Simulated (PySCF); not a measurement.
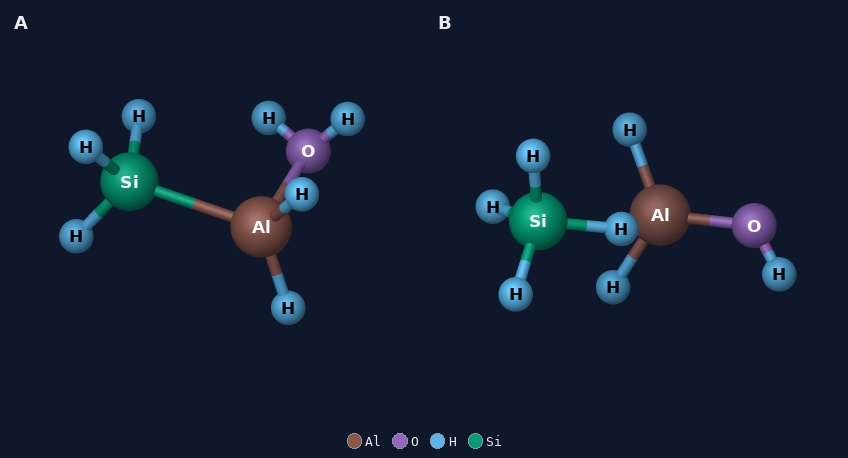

2 stationary structures of one formula. Geometries: PBE0-D4/def2-TZVP. Electronic energies: CCSD(T)/CBS (MP2 limit from def2-TZVPP and def2-QZVPP plus CCSD(T) − MP2) (PySCF 2.14.0), without zero-point energy. Each is one conformer, not always the lowest.

> Which structure is the most stable?

B is lowest; A lies 0.639 eV above it.

Give E(B) − E(A) in eV at these levels too: ωB97M-V/def2-TZVPP; PBE0-D4/def2-TZVPP; B3LYP-D4/def2-TZVPP; r2SCAN-D4/def2-TZVPP; SPW92 (LDA)/def2-TZVPP; RHF-CCSD(T) (frozen core)/def2-SVP; B3LYP-D4/6-31G; PBE0-D4/def2-TZVP.

```json
{"level": "ωB97M-V/def2-TZVPP", "E(B) − E(A) (eV)": "−0.681"}
{"level": "PBE0-D4/def2-TZVPP", "E(B) − E(A) (eV)": "−0.485"}
{"level": "B3LYP-D4/def2-TZVPP", "E(B) − E(A) (eV)": "−0.703"}
{"level": "r2SCAN-D4/def2-TZVPP", "E(B) − E(A) (eV)": "−0.607"}
{"level": "SPW92 (LDA)/def2-TZVPP", "E(B) − E(A) (eV)": "−0.389"}
{"level": "RHF-CCSD(T) (frozen core)/def2-SVP", "E(B) − E(A) (eV)": "−0.489"}
{"level": "B3LYP-D4/6-31G", "E(B) − E(A) (eV)": "−0.115"}
{"level": "PBE0-D4/def2-TZVP", "E(B) − E(A) (eV)": "−0.519"}
```

Cost: 16 of the runs behind this (PySCF; inputs of 10 atoms) took 2.3 s to 3.3 min of wall time each (median 10 s), on 4 threads of Arm Neoverse V2. For example: B3LYP-D4/6-31G (2 runs), 2.3 to 2.4 s each; PBE0-D4/def2-TZVP vibrational analysis (2 runs), 3.2 to 3.3 min each. Each time covers all that its run computed. The hosts were shared with other jobs.
